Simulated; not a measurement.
Molecular dynamics of AlPH$_{6}$ (part 1 of 3)

The run: molecular dynamics of AlPH$_{6}$. Method and program: RKS r2SCAN-D4/def2-SVP.

It belongs to a series of runs on one base structure; here: dynamics from the highest image of the converged band. Figures and captions count atoms from 1; the log counts them from 0 in places.

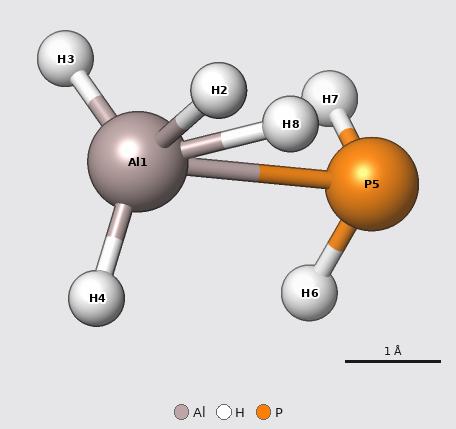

Fig. 1: The structure as given in the input (ball-and-stick view, seen at a tilt; atoms are numbered from 1 in the order of the input). Sticks mark near contacts.

Input file
```yaml
crystal:
  periodic: [false, false, false]
  atoms:
    - { symbol: Al, position_ang: [0.014235, -0.307889, 0.025108] }
    - { symbol: H, position_ang: [-0.047106, 0.155112, 1.665563] }
    - { symbol: H, position_ang: [1.429748, 0.036784, -0.583013] }
    - { symbol: H, position_ang: [-1.438936, -0.168604, -0.577469] }
    - { symbol: P, position_ang: [0.116264, -2.675134, 1.169586] }
    - { symbol: H, position_ang: [-0.545321, -2.938446, -0.068905] }
    - { symbol: H, position_ang: [1.43405, -2.716521, 0.622862] }
    - { symbol: H, position_ang: [-0.015237, -0.963202, 1.632269] }
basis:
  gaussian: { orbitals: def2-SVP }
hamiltonian:
  xc: r2scan
  dispersion: d4
md:
  timestep: 0.5
  n_steps: 200
  ensemble: nve
  temperature: 300.0
  initial_velocities: maxwell_boltzmann
  seed: 5036
```

Run on 1 thread of Arm Neoverse V1, 24 GiB of memory available, shared host.

Launch command:
```bash
dft run input.yaml --threads 1 --pin off --max-ram 2048MiB --backend cpu --events-out ev --progress --plain --runs-dir out
```

Log
```
Engine: dft, aarch64-unknown-linux-gnu
Functional definition: r2SCAN
  parameter k0 = 0.174
  parameter k1 = 0.065
  parameter a1 = 4.9479
  exchange = r2scan_x(k0 = k0, k1 = k1, a1 = a1)
  correlation = r2scan_c
748 factors; their error is unknown
mean field evaluation 1: about -15974.2437 eV, gradient 1.2e1 eV
mean field evaluation 2: about -15974.7747 eV, gradient 5.3e0 eV
mean field evaluation 4: about -15974.8809 eV, gradient 3.3e-1 eV
mean field evaluation 8: about -15974.8563 eV, gradient 9.7e-3 eV
mean field -15974.85633774 eV, -587.0651422654 hartree, gradient 1.7e-5 eV, S^2 0.000000; 0 other end points of the search recorded, 0 dependent functions left out
the calculation of the forces begins
reference -15974.85634868 eV, -587.0651426676 hartree; 17, 17 occupied and 49, 49 virtual orbitals, 748 factors
md step     0: t =     0.00 fs  T =   300.0 K  F+E_penalty+E_count = -15974.88807252 eV  E_kin = 0.232668 eV  conserved = -15974.65540452 eV  (24 SCF iters)
these checks for a lower state are left out or cut short: starts, cluster_reference, orbital_swaps, neighbouring_geometries, increment
748 factors; their error is unknown
mean field evaluation 16: about -15974.8773 eV, gradient 2.0e-3 eV
mean field -15974.85217335 eV, -587.0649892269 hartree, gradient 1.1e-5 eV, S^2 0.000000; 0 other end points of the search recorded, 0 dependent functions left out
the calculation of the forces begins
reference -15974.85218429 eV, -587.0649896291 hartree; 17, 17 occupied and 49, 49 virtual orbitals, 748 factors
md step     1: t =     0.50 fs  T =   294.7 K  F+E_penalty+E_count = -15974.88390438 eV  E_kin = 0.228579 eV  conserved = -15974.65532556 eV  (28 SCF iters)
[... from here on the SCF iterations and repeated set-up lines of each step are left out, up to the last step ...]
md step     2: t =     1.00 fs  T =   280.1 K  F+E_penalty+E_count = -15974.87239881 eV  E_kin = 0.217222 eV  conserved = -15974.65517684 eV  (28 SCF iters)
md step     3: t =     1.50 fs  T =   258.9 K  F+E_penalty+E_count = -15974.85580400 eV  E_kin = 0.200815 eV  conserved = -15974.65498913 eV  (28 SCF iters)
md step     4: t =     2.00 fs  T =   235.0 K  F+E_penalty+E_count = -15974.83702319 eV  E_kin = 0.182229 eV  conserved = -15974.65479404 eV  (29 SCF iters)
md step     5: t =     2.50 fs  T =   212.1 K  F+E_penalty+E_count = -15974.81910228 eV  E_kin = 0.164480 eV  conserved = -15974.65462213 eV  (27 SCF iters)
md step     6: t =     3.00 fs  T =   193.7 K  F+E_penalty+E_count = -15974.80474178 eV  E_kin = 0.150243 eV  conserved = -15974.65449847 eV  (29 SCF iters)
md step     7: t =     3.50 fs  T =   182.4 K  F+E_penalty+E_count = -15974.79589604 eV  E_kin = 0.141457 eV  conserved = -15974.65443856 eV  (28 SCF iters)
md step     8: t =     4.00 fs  T =   179.3 K  F+E_penalty+E_count = -15974.79351470 eV  E_kin = 0.139067 eV  conserved = -15974.65444790 eV  (28 SCF iters)
md step     9: t =     4.50 fs  T =   184.3 K  F+E_penalty+E_count = -15974.79745445 eV  E_kin = 0.142934 eV  conserved = -15974.65452078 eV  (29 SCF iters)
md step    10: t =     5.00 fs  T =   195.9 K  F+E_penalty+E_count = -15974.80656685 eV  E_kin = 0.151924 eV  conserved = -15974.65464235 eV  (28 SCF iters)
md step    11: t =     5.50 fs  T =   211.6 K  F+E_penalty+E_count = -15974.81893122 eV  E_kin = 0.164138 eV  conserved = -15974.65479277 eV  (28 SCF iters)
md step    12: t =     6.00 fs  T =   228.5 K  F+E_penalty+E_count = -15974.83218029 eV  E_kin = 0.177231 eV  conserved = -15974.65494888 eV  (28 SCF iters)
md step    13: t =     6.50 fs  T =   243.4 K  F+E_penalty+E_count = -15974.84387554 eV  E_kin = 0.188789 eV  conserved = -15974.65508692 eV  (29 SCF iters)
md step    14: t =     7.00 fs  T =   253.6 K  F+E_penalty+E_count = -15974.85189518 eV  E_kin = 0.196712 eV  conserved = -15974.65518345 eV  (29 SCF iters)
md step    15: t =     7.50 fs  T =   257.4 K  F+E_penalty+E_count = -15974.85481031 eV  E_kin = 0.199592 eV  conserved = -15974.65521789 eV  (29 SCF iters)
md step    16: t =     8.00 fs  T =   254.1 K  F+E_penalty+E_count = -15974.85221492 eV  E_kin = 0.197041 eV  conserved = -15974.65517423 eV  (29 SCF iters)
md step    17: t =     8.50 fs  T =   244.9 K  F+E_penalty+E_count = -15974.84495700 eV  E_kin = 0.189907 eV  conserved = -15974.65504969 eV  (26 SCF iters)
md step    18: t =     9.00 fs  T =   232.5 K  F+E_penalty+E_count = -15974.83515959 eV  E_kin = 0.180298 eV  conserved = -15974.65486120 eV  (28 SCF iters)
md step    19: t =     9.50 fs  T =   220.8 K  F+E_penalty+E_count = -15974.82592896 eV  E_kin = 0.171280 eV  conserved = -15974.65464908 eV  (28 SCF iters)
md step    20: t =    10.00 fs  T =   214.4 K  F+E_penalty+E_count = -15974.82071514 eV  E_kin = 0.166246 eV  conserved = -15974.65446895 eV  (28 SCF iters)
md step    21: t =    10.50 fs  T =   216.7 K  F+E_penalty+E_count = -15974.82244786 eV  E_kin = 0.168074 eV  conserved = -15974.65437422 eV  (28 SCF iters)
md step    22: t =    11.00 fs  T =   229.9 K  F+E_penalty+E_count = -15974.83272093 eV  E_kin = 0.178327 eV  conserved = -15974.65439351 eV  (28 SCF iters)
md step    23: t =    11.50 fs  T =   253.8 K  F+E_penalty+E_count = -15974.85135664 eV  E_kin = 0.196840 eV  conserved = -15974.65451650 eV  (29 SCF iters)
md step    24: t =    12.00 fs  T =   286.1 K  F+E_penalty+E_count = -15974.87655429 eV  E_kin = 0.221855 eV  conserved = -15974.65469907 eV  (28 SCF iters)
md step    25: t =    12.50 fs  T =   323.2 K  F+E_penalty+E_count = -15974.90555408 eV  E_kin = 0.250671 eV  conserved = -15974.65488276 eV  (28 SCF iters)
md step    26: t =    13.00 fs  T =   361.7 K  F+E_penalty+E_count = -15974.93551715 eV  E_kin = 0.280497 eV  conserved = -15974.65502049 eV  (28 SCF iters)
md step    27: t =    13.50 fs  T =   398.6 K  F+E_penalty+E_count = -15974.96425457 eV  E_kin = 0.309164 eV  conserved = -15974.65509031 eV  (28 SCF iters)
md step    28: t =    14.00 fs  T =   432.6 K  F+E_penalty+E_count = -15974.99058403 eV  E_kin = 0.335489 eV  conserved = -15974.65509545 eV  (29 SCF iters)
md step    29: t =    14.50 fs  T =   463.2 K  F+E_penalty+E_count = -15975.01430974 eV  E_kin = 0.359256 eV  conserved = -15974.65505350 eV  (28 SCF iters)
md step    30: t =    15.00 fs  T =   491.3 K  F+E_penalty+E_count = -15975.03598299 eV  E_kin = 0.381000 eV  conserved = -15974.65498276 eV  (28 SCF iters)
md step    31: t =    15.50 fs  T =   518.0 K  F+E_penalty+E_count = -15975.05663916 eV  E_kin = 0.401745 eV  conserved = -15974.65489454 eV  (29 SCF iters)
md step    32: t =    16.00 fs  T =   545.2 K  F+E_penalty+E_count = -15975.07761752 eV  E_kin = 0.422821 eV  conserved = -15974.65479676 eV  (29 SCF iters)
md step    33: t =    16.50 fs  T =   574.7 K  F+E_penalty+E_count = -15975.10042905 eV  E_kin = 0.445730 eV  conserved = -15974.65469935 eV  (29 SCF iters)
md step    34: t =    17.00 fs  T =   608.6 K  F+E_penalty+E_count = -15975.12659445 eV  E_kin = 0.471978 eV  conserved = -15974.65461662 eV  (28 SCF iters)
md step    35: t =    17.50 fs  T =   648.4 K  F+E_penalty+E_count = -15975.15741178 eV  E_kin = 0.502845 eV  conserved = -15974.65456664 eV  (28 SCF iters)
md step    36: t =    18.00 fs  T =   695.1 K  F+E_penalty+E_count = -15975.19367011 eV  E_kin = 0.539103 eV  conserved = -15974.65456705 eV  (25 SCF iters)
md step    37: t =    18.50 fs  T =   748.8 K  F+E_penalty+E_count = -15975.23537211 eV  E_kin = 0.580742 eV  conserved = -15974.65463044 eV  (27 SCF iters)
md step    38: t =    19.00 fs  T =   808.2 K  F+E_penalty+E_count = -15975.28154168 eV  E_kin = 0.626782 eV  conserved = -15974.65476007 eV  (27 SCF iters)
md step    39: t =    19.50 fs  T =   870.6 K  F+E_penalty+E_count = -15975.33018402 eV  E_kin = 0.675239 eV  conserved = -15974.65494528 eV  (28 SCF iters, 3 dispersion substeps)
md step    40: t =    20.00 fs  T =   932.6 K  F+E_penalty+E_count = -15975.37846448 eV  E_kin = 0.723305 eV  conserved = -15974.65515965 eV  (27 SCF iters, 3 dispersion substeps)
md step    41: t =    20.50 fs  T =   990.0 K  F+E_penalty+E_count = -15975.42315760 eV  E_kin = 0.767800 eV  conserved = -15974.65535712 eV  (27 SCF iters, 3 dispersion substeps)
md step    42: t =    21.00 fs  T =  1039.1 K  F+E_penalty+E_count = -15975.46137504 eV  E_kin = 0.805892 eV  conserved = -15974.65548261 eV  (28 SCF iters, 3 dispersion substeps)
md step    43: t =    21.50 fs  T =  1077.8 K  F+E_penalty+E_count = -15975.49140629 eV  E_kin = 0.835912 eV  conserved = -15974.65549450 eV  (27 SCF iters, 3 dispersion substeps)
md step    44: t =    22.00 fs  T =  1106.2 K  F+E_penalty+E_count = -15975.51331093 eV  E_kin = 0.857916 eV  conserved = -15974.65539510 eV  (26 SCF iters, 3 dispersion substeps)
md step    45: t =    22.50 fs  T =  1126.4 K  F+E_penalty+E_count = -15975.52882798 eV  E_kin = 0.873589 eV  conserved = -15974.65523946 eV  (27 SCF iters, 3 dispersion substeps)
md step    46: t =    23.00 fs  T =  1141.6 K  F+E_penalty+E_count = -15975.54051048 eV  E_kin = 0.885409 eV  conserved = -15974.65510118 eV  (28 SCF iters, 3 dispersion substeps)
md step    47: t =    23.50 fs  T =  1154.8 K  F+E_penalty+E_count = -15975.55061338 eV  E_kin = 0.895594 eV  conserved = -15974.65501978 eV  (27 SCF iters, 3 dispersion substeps)
md step    48: t =    24.00 fs  T =  1167.6 K  F+E_penalty+E_count = -15975.56049204 eV  E_kin = 0.905509 eV  conserved = -15974.65498328 eV  (28 SCF iters, 3 dispersion substeps)
md step    49: t =    24.50 fs  T =  1180.8 K  F+E_penalty+E_count = -15975.57075369 eV  E_kin = 0.915790 eV  conserved = -15974.65496337 eV  (28 SCF iters, 3 dispersion substeps)
md step    50: t =    25.00 fs  T =  1194.9 K  F+E_penalty+E_count = -15975.58169148 eV  E_kin = 0.926740 eV  conserved = -15974.65495187 eV  (28 SCF iters, 3 dispersion substeps)
md step    51: t =    25.50 fs  T =  1210.1 K  F+E_penalty+E_count = -15975.59343822 eV  E_kin = 0.938473 eV  conserved = -15974.65496568 eV  (28 SCF iters, 3 dispersion substeps)
md step    52: t =    26.00 fs  T =  1225.8 K  F+E_penalty+E_count = -15975.60573742 eV  E_kin = 0.950713 eV  conserved = -15974.65502462 eV  (27 SCF iters, 3 dispersion substeps)
md step    53: t =    26.50 fs  T =  1241.0 K  F+E_penalty+E_count = -15975.61763667 eV  E_kin = 0.962504 eV  conserved = -15974.65513291 eV  (28 SCF iters, 3 dispersion substeps)
md step    54: t =    27.00 fs  T =  1253.5 K  F+E_penalty+E_count = -15975.62740236 eV  E_kin = 0.972127 eV  conserved = -15974.65527497 eV  (27 SCF iters, 3 dispersion substeps)
md step    55: t =    27.50 fs  T =  1260.2 K  F+E_penalty+E_count = -15975.63275234 eV  E_kin = 0.977334 eV  conserved = -15974.65541794 eV  (26 SCF iters, 3 dispersion substeps)
md step    56: t =    28.00 fs  T =  1258.3 K  F+E_penalty+E_count = -15975.63137239 eV  E_kin = 0.975856 eV  conserved = -15974.65551673 eV  (28 SCF iters, 3 dispersion substeps)
md step    57: t =    28.50 fs  T =  1245.7 K  F+E_penalty+E_count = -15975.62164541 eV  E_kin = 0.966125 eV  conserved = -15974.65552050 eV  (28 SCF iters, 3 dispersion substeps)
md step    58: t =    29.00 fs  T =  1222.4 K  F+E_penalty+E_count = -15975.60346369 eV  E_kin = 0.948073 eV  conserved = -15974.65539114 eV  (28 SCF iters, 3 dispersion substeps)
md step    59: t =    29.50 fs  T =  1191.0 K  F+E_penalty+E_count = -15975.57880827 eV  E_kin = 0.923673 eV  conserved = -15974.65513562 eV  (28 SCF iters, 3 dispersion substeps)
md step    60: t =    30.00 fs  T =  1156.3 K  F+E_penalty+E_count = -15975.55158693 eV  E_kin = 0.896752 eV  conserved = -15974.65483497 eV  (28 SCF iters, 3 dispersion substeps)
md step    61: t =    30.50 fs  T =  1124.0 K  F+E_penalty+E_count = -15975.52637962 eV  E_kin = 0.871767 eV  conserved = -15974.65461285 eV  (28 SCF iters, 3 dispersion substeps)
md step    62: t =    31.00 fs  T =  1098.6 K  F+E_penalty+E_count = -15975.50657114 eV  E_kin = 0.852016 eV  conserved = -15974.65455509 eV  (28 SCF iters, 3 dispersion substeps)
md step    63: t =    31.50 fs  T =  1081.1 K  F+E_penalty+E_count = -15975.49307674 eV  E_kin = 0.838432 eV  conserved = -15974.65464437 eV  (28 SCF iters, 3 dispersion substeps)
md step    64: t =    32.00 fs  T =  1069.9 K  F+E_penalty+E_count = -15975.48458014 eV  E_kin = 0.829794 eV  conserved = -15974.65478627 eV  (28 SCF iters, 3 dispersion substeps)
md step    65: t =    32.50 fs  T =  1062.5 K  F+E_penalty+E_count = -15975.47892978 eV  E_kin = 0.824037 eV  conserved = -15974.65489263 eV  (28 SCF iters, 3 dispersion substeps)
md step    66: t =    33.00 fs  T =  1056.7 K  F+E_penalty+E_count = -15975.47447239 eV  E_kin = 0.819533 eV  conserved = -15974.65493970 eV  (28 SCF iters, 3 dispersion substeps)
md step    67: t =    33.50 fs  T =  1051.5 K  F+E_penalty+E_count = -15975.47047303 eV  E_kin = 0.815519 eV  conserved = -15974.65495398 eV  (28 SCF iters, 3 dispersion substeps)
md step    68: t =    34.00 fs  T =  1046.6 K  F+E_penalty+E_count = -15975.46671165 eV  E_kin = 0.811728 eV  conserved = -15974.65498344 eV  (28 SCF iters, 3 dispersion substeps)
md step    69: t =    34.50 fs  T =  1041.4 K  F+E_penalty+E_count = -15975.46275572 eV  E_kin = 0.807696 eV  conserved = -15974.65505970 eV  (28 SCF iters, 3 dispersion substeps)
md step    70: t =    35.00 fs  T =  1034.5 K  F+E_penalty+E_count = -15975.45748023 eV  E_kin = 0.802305 eV  conserved = -15974.65517477 eV  (28 SCF iters, 3 dispersion substeps)
md step    71: t =    35.50 fs  T =  1023.6 K  F+E_penalty+E_count = -15975.44916815 eV  E_kin = 0.793881 eV  conserved = -15974.65528755 eV  (28 SCF iters, 3 dispersion substeps)
md step    72: t =    36.00 fs  T =  1006.8 K  F+E_penalty+E_count = -15975.43617343 eV  E_kin = 0.780847 eV  conserved = -15974.65532684 eV  (28 SCF iters, 3 dispersion substeps)
md step    73: t =    36.50 fs  T =   983.6 K  F+E_penalty+E_count = -15975.41802483 eV  E_kin = 0.762804 eV  conserved = -15974.65522054 eV  (28 SCF iters, 3 dispersion substeps)
md step    74: t =    37.00 fs  T =   956.1 K  F+E_penalty+E_count = -15975.39649404 eV  E_kin = 0.741544 eV  conserved = -15974.65495043 eV  (24 SCF iters, 3 dispersion substeps)
md step    75: t =    37.50 fs  T =   930.0 K  F+E_penalty+E_count = -15975.37583251 eV  E_kin = 0.721243 eV  conserved = -15974.65458987 eV  (28 SCF iters, 3 dispersion substeps)
md step    76: t =    38.00 fs  T =   912.0 K  F+E_penalty+E_count = -15975.36159200 eV  E_kin = 0.707294 eV  conserved = -15974.65429767 eV  (28 SCF iters, 3 dispersion substeps)
md step    77: t =    38.50 fs  T =   907.7 K  F+E_penalty+E_count = -15975.35823482 eV  E_kin = 0.704012 eV  conserved = -15974.65422301 eV  (28 SCF iters, 3 dispersion substeps)
md step    78: t =    39.00 fs  T =   918.7 K  F+E_penalty+E_count = -15975.36691716 eV  E_kin = 0.712516 eV  conserved = -15974.65440119 eV  (28 SCF iters, 3 dispersion substeps)
md step    79: t =    39.50 fs  T =   941.6 K  F+E_penalty+E_count = -15975.38496843 eV  E_kin = 0.730234 eV  conserved = -15974.65473404 eV  (28 SCF iters, 3 dispersion substeps)
md step    80: t =    40.00 fs  T =   969.9 K  F+E_penalty+E_count = -15975.40732652 eV  E_kin = 0.752250 eV  conserved = -15974.65507649 eV  (28 SCF iters, 3 dispersion substeps)
md step    81: t =    40.50 fs  T =   997.2 K  F+E_penalty+E_count = -15975.42873449 eV  E_kin = 0.773412 eV  conserved = -15974.65532240 eV  (28 SCF iters, 3 dispersion substeps)
md step    82: t =    41.00 fs  T =  1018.5 K  F+E_penalty+E_count = -15975.44536679 eV  E_kin = 0.789926 eV  conserved = -15974.65544127 eV  (27 SCF iters, 3 dispersion substeps)
md step    83: t =    41.50 fs  T =  1031.3 K  F+E_penalty+E_count = -15975.45532798 eV  E_kin = 0.799870 eV  conserved = -15974.65545835 eV  (27 SCF iters, 3 dispersion substeps)
md step    84: t =    42.00 fs  T =  1035.2 K  F+E_penalty+E_count = -15975.45828347 eV  E_kin = 0.802865 eV  conserved = -15974.65541845 eV  (27 SCF iters, 3 dispersion substeps)
md step    85: t =    42.50 fs  T =  1030.8 K  F+E_penalty+E_count = -15975.45477155 eV  E_kin = 0.799412 eV  conserved = -15974.65535943 eV  (27 SCF iters, 3 dispersion substeps)
md step    86: t =    43.00 fs  T =  1019.1 K  F+E_penalty+E_count = -15975.44562968 eV  E_kin = 0.790335 eV  conserved = -15974.65529462 eV  (27 SCF iters, 3 dispersion substeps)
md step    87: t =    43.50 fs  T =  1001.3 K  F+E_penalty+E_count = -15975.43179830 eV  E_kin = 0.776589 eV  conserved = -15974.65520970 eV  (27 SCF iters, 3 dispersion substeps)
md step    88: t =    44.00 fs  T =   979.3 K  F+E_penalty+E_count = -15975.41455409 eV  E_kin = 0.759480 eV  conserved = -15974.65507447 eV  (28 SCF iters, 3 dispersion substeps)
md step    89: t =    44.50 fs  T =   955.6 K  F+E_penalty+E_count = -15975.39597104 eV  E_kin = 0.741097 eV  conserved = -15974.65487358 eV  (28 SCF iters, 3 dispersion substeps)
md step    90: t =    45.00 fs  T =   934.1 K  F+E_penalty+E_count = -15975.37911008 eV  E_kin = 0.724461 eV  conserved = -15974.65464920 eV  (28 SCF iters, 3 dispersion substeps)
md step    91: t =    45.50 fs  T =   919.1 K  F+E_penalty+E_count = -15975.36735565 eV  E_kin = 0.712855 eV  conserved = -15974.65450022 eV  (28 SCF iters, 3 dispersion substeps)
md step    92: t =    46.00 fs  T =   913.4 K  F+E_penalty+E_count = -15975.36292424 eV  E_kin = 0.708403 eV  conserved = -15974.65452078 eV  (25 SCF iters, 3 dispersion substeps)
md step    93: t =    46.50 fs  T =   916.4 K  F+E_penalty+E_count = -15975.36547479 eV  E_kin = 0.710755 eV  conserved = -15974.65471939 eV  (28 SCF iters, 3 dispersion substeps)
md step    94: t =    47.00 fs  T =   924.5 K  F+E_penalty+E_count = -15975.37200221 eV  E_kin = 0.717001 eV  conserved = -15974.65500092 eV  (28 SCF iters, 3 dispersion substeps)
md step    95: t =    47.50 fs  T =   932.2 K  F+E_penalty+E_count = -15975.37825362 eV  E_kin = 0.723014 eV  conserved = -15974.65523934 eV  (28 SCF iters, 3 dispersion substeps)
md step    96: t =    48.00 fs  T =   935.1 K  F+E_penalty+E_count = -15975.38062016 eV  E_kin = 0.725258 eV  conserved = -15974.65536258 eV  (28 SCF iters, 3 dispersion substeps)
md step    97: t =    48.50 fs  T =   930.8 K  F+E_penalty+E_count = -15975.37725643 eV  E_kin = 0.721881 eV  conserved = -15974.65537494 eV  (28 SCF iters, 3 dispersion substeps)
md step    98: t =    49.00 fs  T =   919.0 K  F+E_penalty+E_count = -15975.36806674 eV  E_kin = 0.712748 eV  conserved = -15974.65531921 eV  (28 SCF iters, 3 dispersion substeps)
md step    99: t =    49.50 fs  T =   901.0 K  F+E_penalty+E_count = -15975.35404956 eV  E_kin = 0.698812 eV  conserved = -15974.65523772 eV  (28 SCF iters, 3 dispersion substeps)
md step   100: t =    50.00 fs  T =   878.7 K  F+E_penalty+E_count = -15975.33660941 eV  E_kin = 0.681456 eV  conserved = -15974.65515371 eV  (28 SCF iters, 3 dispersion substeps)
md step   101: t =    50.50 fs  T =   853.7 K  F+E_penalty+E_count = -15975.31715950 eV  E_kin = 0.662090 eV  conserved = -15974.65506942 eV  (28 SCF iters, 3 dispersion substeps)
md step   102: t =    51.00 fs  T =   827.9 K  F+E_penalty+E_count = -15975.29705720 eV  E_kin = 0.642082 eV  conserved = -15974.65497494 eV  (28 SCF iters, 3 dispersion substeps)
md step   103: t =    51.50 fs  T =   803.1 K  F+E_penalty+E_count = -15975.27775121 eV  E_kin = 0.622890 eV  conserved = -15974.65486125 eV  (28 SCF iters, 3 dispersion substeps)
md step   104: t =    52.00 fs  T =   781.6 K  F+E_penalty+E_count = -15975.26093602 eV  E_kin = 0.606201 eV  conserved = -15974.65473477 eV  (28 SCF iters, 3 dispersion substeps)
```

The r2SCAN-D4/def2-SVP dynamics run behind this (8 atoms in its input) took 9.2 min of wall time on one thread of Arm Neoverse V1. The machine was shared with other jobs. The program was a development build.
